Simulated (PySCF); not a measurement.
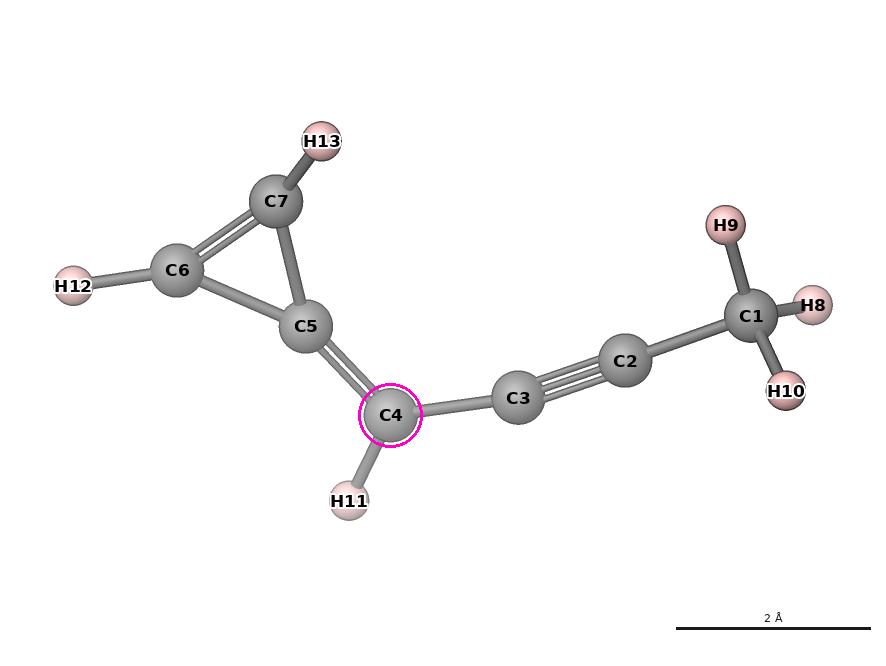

Orthographic view. Depth is shown by fading: the farther an atom, the more it takes the colour of the background. Geometry: a frame of a GFN2-xTB molecular-dynamics simulation, not a minimum.

Q: Name the neighbours of the circled atom.

A: The circled atom is C4; it is bonded to C3, C5, H11.

Q: Of C1 and H8, which is nearer the viewer?

A: C1; the bond to H8 points away from the viewer, so it looks shorter than its 1.05 Å.

Q: Which atom is farthest from the viewer?

A: H11, 1.3 Å behind the mean position.

Q: What is the shortest path along bonds from the circled atom to H9?

A: C4–C3–C2–C1–H9, 4 bonds; through space the two are 4.34 Å apart.

Run time: the PBE0/pcSseg-1 NMR shielding run behind this (13 atoms in its input) took 38 s of wall time on one thread (processor not recorded).
